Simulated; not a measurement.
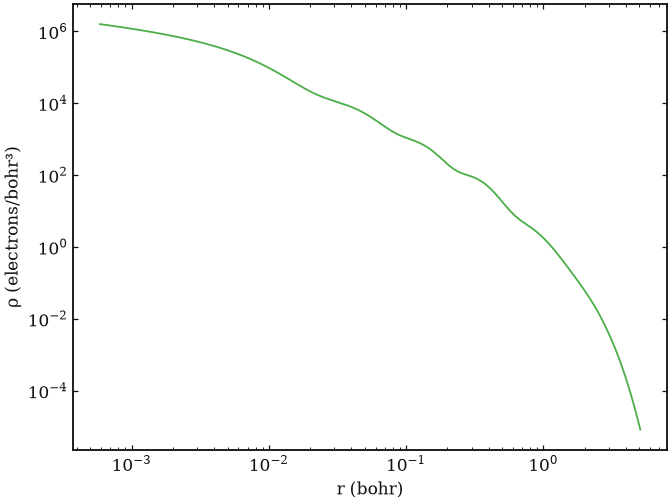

The At⁴⁺ ion in the configuration [Xe] 4f14 5d10 6s2 6p1 (high spin). Level of theory: scalar-relativistic Kohn-Sham, PBE, spin-polarised, spherical densities, finite nucleus. Computed with the in-house radial solver.

The plot shows the electron density ρ(r) on a logarithmic scale.

Read the plot.

The density falls from 1.6×10⁶ electrons/bohr³ at the inner end (r = 0.00059 bohr) to 0.001 at r = 3.48 bohr, a common measure of the size of an atom or ion. The steps in the slope mark the shells; the radial density has its minima at 0.020, 0.084 and 0.24 bohr.

The run behind this took 0.39 s on one thread (processor not recorded).
